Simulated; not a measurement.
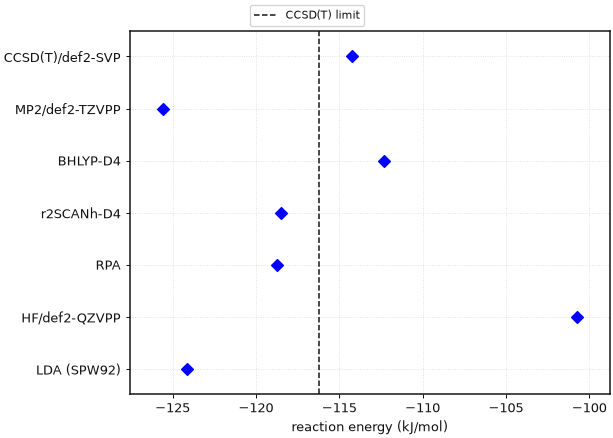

Electronic reaction energy of ZnBSiH₄F ([F][Zn][BH][SiH3]) + CH₄Se (C[SeH]) → CH₇BSeSi (C[Se]B[SiH3]) + ZnHF ([F][ZnH]) (SMILES in brackets) at several levels (functionals in def2-TZVPP unless a basis is named), isolated molecules at PBE0-D4 triple-zeta geometries, minima by their frequencies, no zero-point or thermal terms. The line is frozen-core CCSD(T) at the basis limit (MP2 extrapolated from triple and quadruple zeta, plus CCSD(T) less MP2 in a smaller set). Choice of cores on heavy atoms: Zn/Cu 3s3p. RPA holds a correlation term that converges slowly with the basis, so part of the distance to the limit is basis error. The distance of CCSD(T)/def2-SVP and MP2/def2-TZVPP to the limit includes basis error.

Question: What range do the values span, the line included?

Answer: From −125.6 kJ/mol (MP2/def2-TZVPP) to −100.8 kJ/mol (HF/def2-QZVPP).

Question: Which level comes closest to the line (CCSD(T) limit), and which misses most?

Answer: Closest CCSD(T)/def2-SVP (−114.2 kJ/mol), against −116.2 kJ/mol; farthest HF/def2-QZVPP (−100.8 kJ/mol).

Note: no scalar relativity up to krypton; outer-core shells are correlated without core-valence functions, which makes the correlated values less sure; one conformer of each flexible molecule.
